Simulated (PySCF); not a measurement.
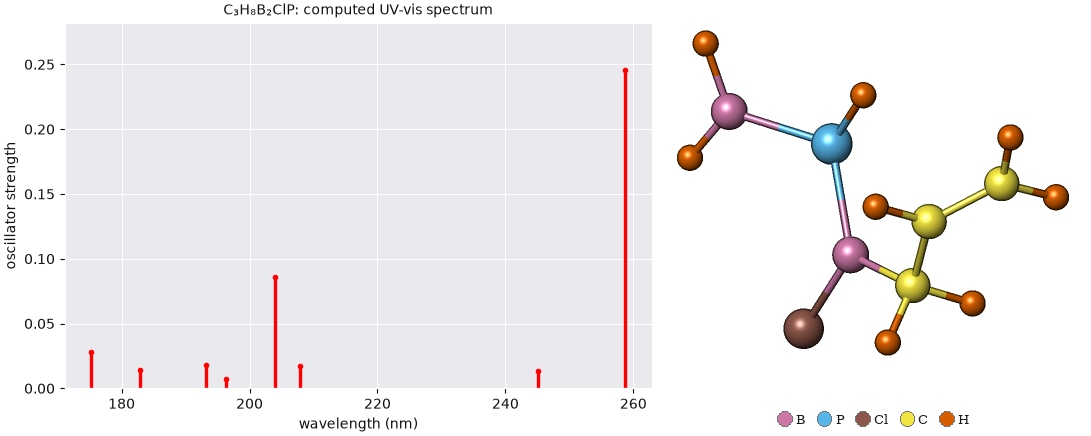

Computed absorption of C₃H₈B₂ClP, SMILES BPB(Cl)CC=C. Vertical TDDFT excitations, ωB97X-D/def2-SVPD with PySCF, at a GFN2-xTB geometry (no frequency check), gas phase. The lowest 8 singlet states are shown.

> Where is the lowest singlet, and is it bright?

S1 lies at 4.79 eV (259 nm) with f = 0.245, mainly HOMO → LUMO (93 %); it is bright.

> Which of the computed transitions is the brightest, and what character does the calculation give it?

S1 at 4.79 eV (259 nm), f = 0.245, mainly HOMO → LUMO (93 %).

> List the transitions behind the spectrum.

| state | E (eV) | λ (nm) | f | main character |
| --- | --- | --- | --- | --- |
| S1 | 4.79 | 259 | 0.245 | HOMO → LUMO (93 %) |
| S2 | 5.06 | 245 | 0.013 | HOMO−1 → LUMO (63 %) |
| S3 | 5.96 | 208 | 0.017 | HOMO−2 → LUMO (61 %) |
| S4 | 6.08 | 204 | 0.086 | HOMO → LUMO+1 (88 %) |
| S5 | 6.32 | 196 | 0.007 | HOMO−3 → LUMO (34 %) |
| S6 | 6.42 | 193 | 0.018 | HOMO−4 → LUMO (44 %) |
| S7 | 6.78 | 183 | 0.014 | HOMO−1 → LUMO+1 (56 %) |
| S8 | 7.07 | 175 | 0.028 | HOMO → LUMO+2 (49 %) |

Note: the tight-binding geometry is rougher than a DFT one and adds to the error; one conformer of a flexible molecule; core orbitals are frozen in the response.

Cost: the TDDFT wB97X-D/def2-SVPD run behind this (15 atoms in its input) took 76 s (wall time) on one thread of Arm Neoverse N1, with a peak memory of 0.91 GiB. The host was shared with other jobs, which can slow a run.
